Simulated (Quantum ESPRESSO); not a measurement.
# CoSi: fixed-moment calculation

CoSi, cubic, space group P2₁3 (No. 198), a = 4.444 Å. The total spin moment was held at a series of values (the cell holds 8 atoms), calculated in Quantum ESPRESSO with the PBE functional (a plane-wave cutoff of 544 eV and 8 × 8 × 8 k-points). The second plot shows the slope dE/dM, which is the magnetic field needed to hold each moment (1 meV/μB is 17.3 T). Energies count from the state without a moment.

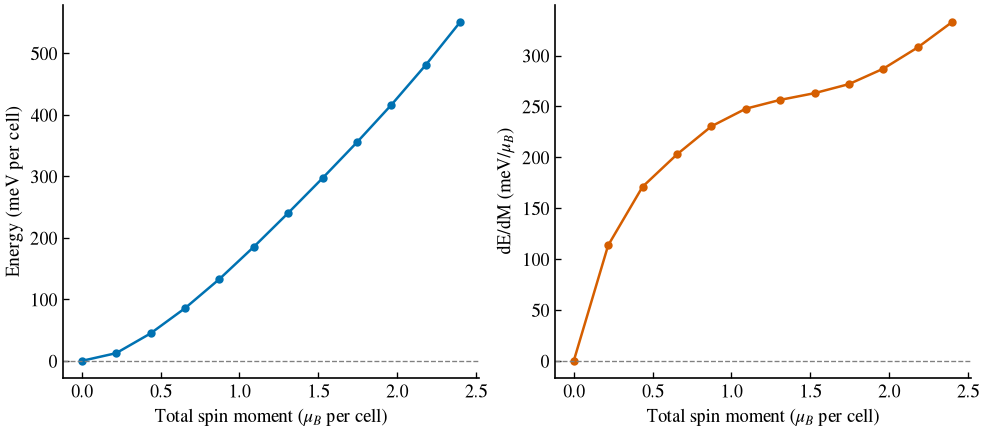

The energy is lowest without a moment, so the crystal doesn't turn ferromagnetic by itself at this level. A moment of 0.22 μB per cell costs 13 meV and takes a field of about 2000 T to hold. Only uniform moments are compared here; antiferromagnetic orders would need separate runs.

Wall times in the study that this comes from, which may hold more runs than are used here (Quantum ESPRESSO's pw.x, SCF, PBE, spin-polarised, CoSi, 8 atoms, k-mesh 8×8×8, cutoff 544.2 eV): 13 runs, 1.7 to 2.9 min each, on 4 MPI ranks of Intel Xeon at 2.70GHz, shared host.

[This study's Quantum ESPRESSO runs used version 7.5.]
